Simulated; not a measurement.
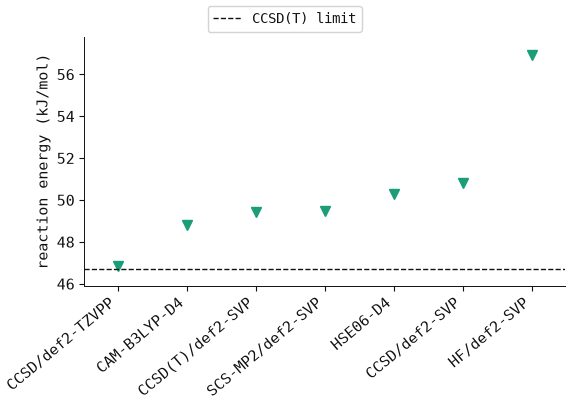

Electronic reaction energy of SiH₃S₂Cl (S[SiH](S)Cl) + BNH₂Cl₂ (NB(Cl)Cl) → SiNH₄SCl (N[SiH](S)Cl) + BHSCl₂ (SB(Cl)Cl) (SMILES in brackets) at several levels (functionals in def2-TZVPP unless a basis is named), isolated molecules at PBE0-D4 triple-zeta geometries, minima by their frequencies, no zero-point or thermal terms. The line is frozen-core CCSD(T) at the basis limit (MP2 extrapolated from triple and quadruple zeta, plus CCSD(T) less MP2 in a smaller set). The distance of CCSD/def2-TZVPP, CCSD(T)/def2-SVP, SCS-MP2/def2-SVP, CCSD/def2-SVP and HF/def2-SVP to the limit includes basis error.

### What range do the values span, the line included?

From 46.7 kJ/mol (CCSD(T) limit) to 56.9 kJ/mol (HF/def2-SVP).

### Give the values.

```
           level  kJ/mol  less CCSD(T) limit
 CCSD/def2-TZVPP    46.9                 0.1
    CAM-B3LYP-D4    48.8                 2.1
CCSD(T)/def2-SVP    49.4                 2.7
SCS-MP2/def2-SVP    49.5                 2.8
        HSE06-D4    50.3                 3.6
   CCSD/def2-SVP    50.8                 4.1
     HF/def2-SVP    56.9                10.2
   CCSD(T) limit    46.7                 0.0
```
